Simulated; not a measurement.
armchair WS2 nanoribbon (N = 6, bare edges): electronic bands.

Level of theory: DFT PBE, plane waves, PAW; bands of a perfect wire. Run with cutoff 420 eV, 1×1×15 k-mesh, Fermi-Dirac occupations, smearing width 0.05 eV, PAW set soft 2. The program's warnings: xc potential rough in thin density. Spin-orbit coupling is left out.

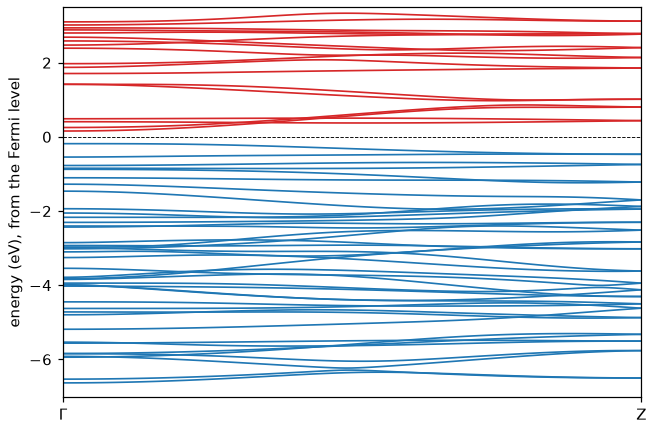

Electronic bands along the path; lines of filled and empty bands in two colours.

Question: What does this show?

On this path the gap is direct, 0.34 eV, with the valence top at Γ and the conduction bottom at Γ. The 156 valence electrons fill 78 bands exactly, which allows a gap.

Run time: 2.8 min on 4 threads of Arm Neoverse V1, shared host (SCF, bands and DOS, PBE, WS2, 18 atoms, k-mesh 1×1×15, cutoff 420 eV).

[Hosts, paths, dates, database ids (printed as entryN), source tags and the programs' standing remarks are cut or masked in the printed files.]
